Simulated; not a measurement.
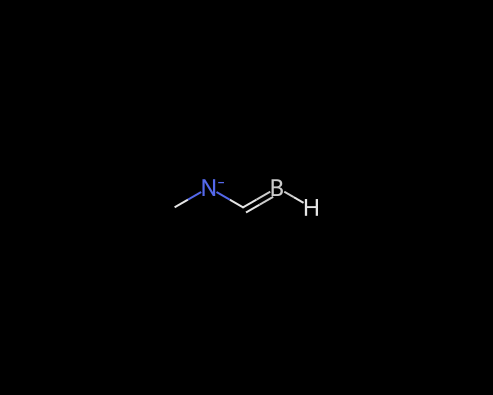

Figure made from data computed with an electronic-structure code.

State: charge −1, singlet.

Q: Write the SMILES.

A: [H]/B=C/[N-]C

Q: What is the molecular formula?

A: C2H5BN, charge -1.

Q: An optimisation with PBE0-D4/def2-TZVPD gave a structure of which point group?

A: C1. Other conformers may differ.

Run time: the PBE0-D4/def2-TZVPD relaxation behind this (9 atoms in its input) took 56 s of wall time on 2 threads of Arm Neoverse V1. The host was shared, so the time is rough. The program was a development build.
